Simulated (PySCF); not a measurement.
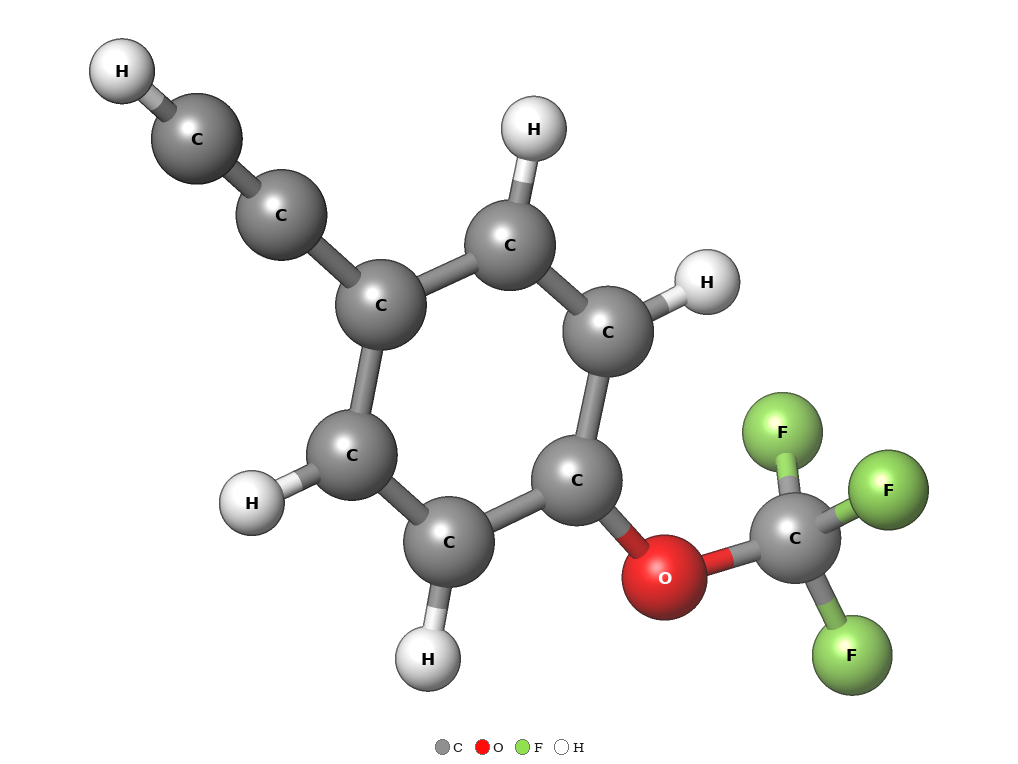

The geometry was computed by an optimisation with PBE0-D3(BJ)/def2-SVP. No frequency run is at hand to confirm it as a minimum. Properties computed with PBE0/pcSseg-1 in acetone (IEF-PCM) (PySCF 2.14.0).

What does the calculation give?

The species is C9H5F3O (`C#Cc1ccc(OC(F)(F)F)cc1`).
- dipole moment: 1.42 D
- HOMO energy (Kohn–Sham orbital): −6.96 eV
- LUMO energy (Kohn–Sham orbital): −1.22 eV
- HOMO–LUMO gap: 5.74 eV

The PBE0/pcSseg-1 NMR shielding run behind this (18 atoms in its input) needed 1.7 min on one thread (processor not recorded).
